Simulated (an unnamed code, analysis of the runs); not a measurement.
# Scatterers in a linear Pt chain, part 5 of 5

Wanted: T(E), conductance and thermopower of the chain with each of a few defects.

unnamed code; DFT PBE, plane waves, PAW; relaxation of a chain's period (the session's first sound run).

So far. Step 8 (Conductance and thermopower from T(E)): The thermopower is 5.48 μV/K. The Lorenz ratio is 0.99, where the Wiedemann-Franz law gives 1. Moving the level by up to 0.1 eV either way gives 5.1 to 6.8 μV/K. Step 9 (Relaxing the junction): The largest force component on a free atom ends at 0.001 eV/Å, under the limit of 0.03. Hg ends nearest to Pt at 2.48 Å and Pt at 2.48 Å.

### Step 10. Transmission between the leads (continued)

Level of this step: DFT PBE, plane waves, PAW; transmission of a junction in a chain (unnamed code).

Open channels of the lead, one spin against energy, zero at the Fermi level:

```
energy (eV)  open channels of the lead, one spin
     -2.000                                    3
     -1.790                                    3
     -1.615                                    4
     -1.405                                    6
     -1.195                                    6
     -0.985                                    6
     -0.810                                    6
     -0.600                                    6
     -0.390                                    4
     -0.215                                    4
     -0.005                                    4
      0.205                                    4
      0.415                                    3
      0.590                                    3
      0.800                                    3
      1.010                                    1
      1.185                                    1
      1.395                                    1
      1.605                                    1
      1.815                                    1
```

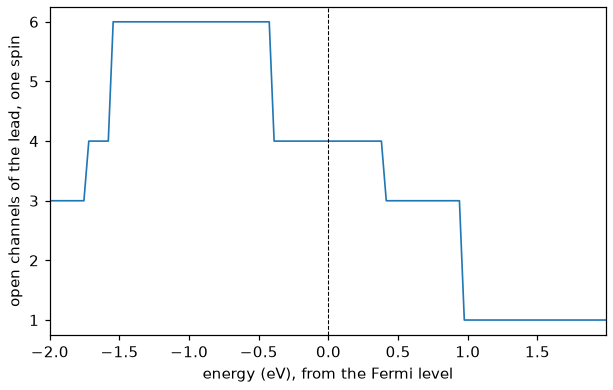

Open channels of the lead, one spin against energy.

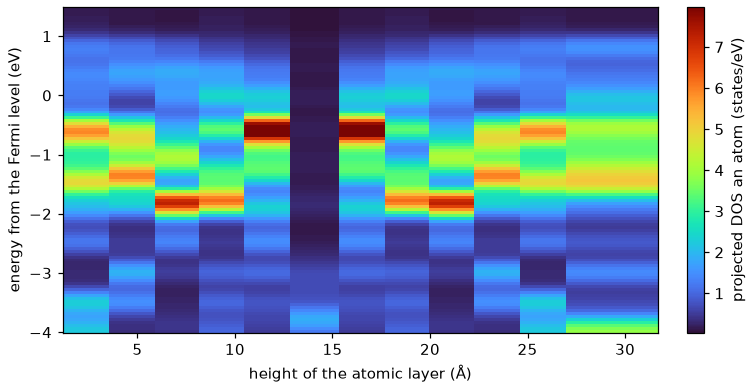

Projected DOS an atom over height of the atomic layer and energy from the Fermi level. Layers: Pt Pt Pt Pt Pt Hg Pt Pt Pt Pt Pt Pt Pt (hydrogen named only where alone); broadened by a Gaussian of 0.15 eV, since few k-points sample the long cell.

The conductance is 1.66 G₀, with 4 channels a spin open in the lead. The lead's Hamiltonian steps by 21.2 meV, which the program lets pass, though it counts in the error estimate.

### Step 11. Landauer integrals

This step: Landauer integrals over the computed T(E), interpolated linearly between its energies (analysis of the runs above).

Numbers from this step:

```
conductance at 300 K, interpolated from T(E) : 1.658 G₀
thermopower at 300 K                         : -3.382 μV/K
Lorenz number over L0                        : 0.9963
```

T(E) held rigid; rough near sharp steps of T(E). The conductance at 300 K by shift of the leads' level:

```
shift of the leads' level (eV)  conductance at 300 K (G₀)
                         -1.50                       1.19
                         -1.25                       1.15
                         -1.00                       1.19
                         -0.75                       1.28
                         -0.50                       1.44
                         -0.25                       1.48
                          0.00                       1.66
                          0.25                       1.74
                          0.50                       1.68
                          0.75                       1.32
                          1.00                       1.01
                          1.25                      1.000
                          1.50                      1.000
```

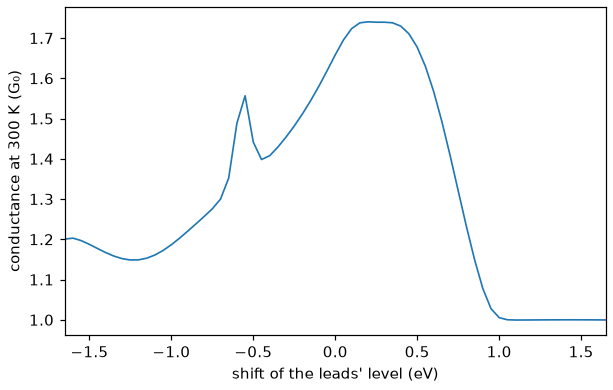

Conductance at 300 K against shift of the leads' level.

T(E) held rigid; rough near sharp steps of T(E). Table of thermopower at 300 K by shift of the leads' level:

```
shift of the leads' level (eV)  thermopower at 300 K (μV/K)
                          -1.6                        0.210
                          -1.4                         1.18
                          -1.2                       -0.283
                          -1.0                        -1.88
                          -0.8                        -2.21
                          -0.6                        -12.2
                          -0.4                        -1.56
                          -0.2                        -3.05
                           0.0                        -3.38
                           0.2                      -0.0510
                           0.4                         1.17
                           0.6                         6.37
                           0.8                         10.2
                           1.0                         1.93
                           1.2                      -0.0187
                           1.4                     -0.00392
                           1.6                       0.0191
```

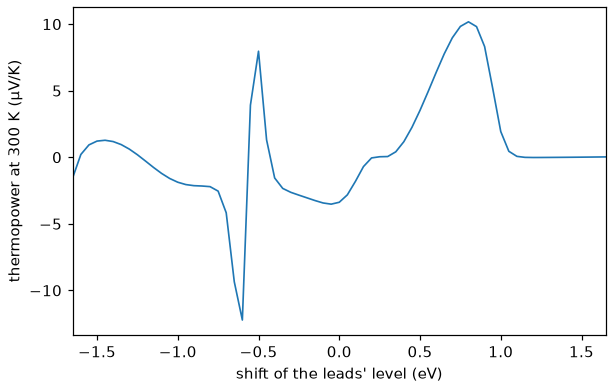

Thermopower at 300 K, plotted against shift of the leads' level.

The two levels move by half the bias each and T(E) is held rigid. Table of current from the zero-bias T(E) by bias:

```
bias (V)  current from the zero-bias T(E) (μA)
   0.000                                     0
   0.100                                  12.8
   0.200                                  25.7
   0.300                                  38.4
   0.400                                  51.1
   0.500                                  63.6
   0.600                                  76.0
   0.700                                  88.4
   0.800                                   101
   0.900                                   113
   1.000                                   125
   1.100                                   137
   1.200                                   149
   1.300                                   161
   1.400                                   171
   1.500                                   182
   1.600                                   191
   1.700                                   201
   1.800                                   210
   1.900                                   219
   2.000                                   227
```

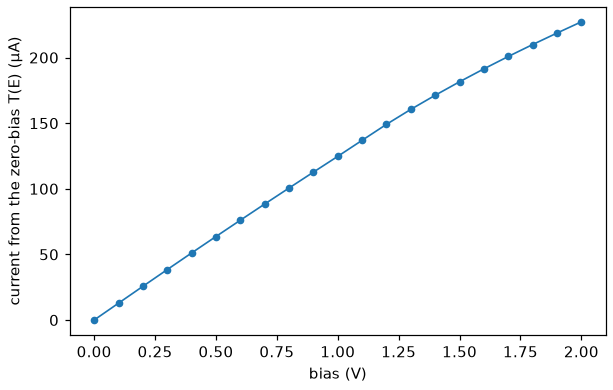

Current from the zero-bias T(E), plotted against bias.

The thermopower is -3.38 μV/K. The Lorenz ratio is 1.00, where the Wiedemann-Franz law gives 1. Moving the level by up to 0.1 eV either way gives -3.5 to -1.8 μV/K.

### Step 12. Outcome

```
conductance of the perfect wire                     : 4.00 G₀
conductance, two Pt replaced by Pb, 3 periods apart : 1.25 G₀
thermopower, two Pt replaced by Pb, 3 periods apart : -9.08 μV/K
conductance, one atom moved sideways, not relaxed   : 1.66 G₀
thermopower, one atom moved sideways, not relaxed   : 5.48 μV/K
conductance, one Pt replaced by Hg                  : 1.66 G₀
thermopower, one Pt replaced by Hg                  : -3.38 μV/K
```

**Reading.** The lowest conductance comes with two Pt replaced by Pb, 3 periods apart (1.25 G₀) and the highest with one atom moved sideways, not relaxed (1.66 G₀). With two Pt replaced by Pb, 3 periods apart, 31 % of the conductance of that run's own lead (4.00 G₀) is left. With one atom moved sideways, not relaxed, 42 % of the conductance of that run's own lead (4.00 G₀) is left. With one Pt replaced by Hg, 41 % of the conductance of that run's own lead (4.00 G₀) is left. Transport is coherent and elastic here: the atoms are frozen, so scattering by vibrations plays no part. The free region is short: held atoms still bear up to 1.7 eV/Å after a relaxation. Spin-orbit coupling is left out, which matters for the bands of heavy atoms. In 2 runs the program finds the step of the lead's Hamiltonian too large, so longer leads may change the transmission. A junction with open d shells ran without spin, and none was tried there; atoms at the junction may want a moment. The lead's cell of one atom keeps the chain straight and evenly spaced; a zigzag or dimerised form may lie lower.

The run (unnamed code, SCF, transmission and DOS, PBE, HgPt12, 13 atoms, k-mesh 1×1×4, cutoff 420 eV) took 69 s on 4 threads of Arm Neoverse V1, shared host.

[Logs are printed without paths, hosts, clocks, repeated set-up lines and the standing remarks that a program may print on its own settings, such as how far it seeks lower states.]

[Hosts, paths, dates, database ids (printed as entryN), source tags and the programs' standing remarks are cut or masked in the printed files.]
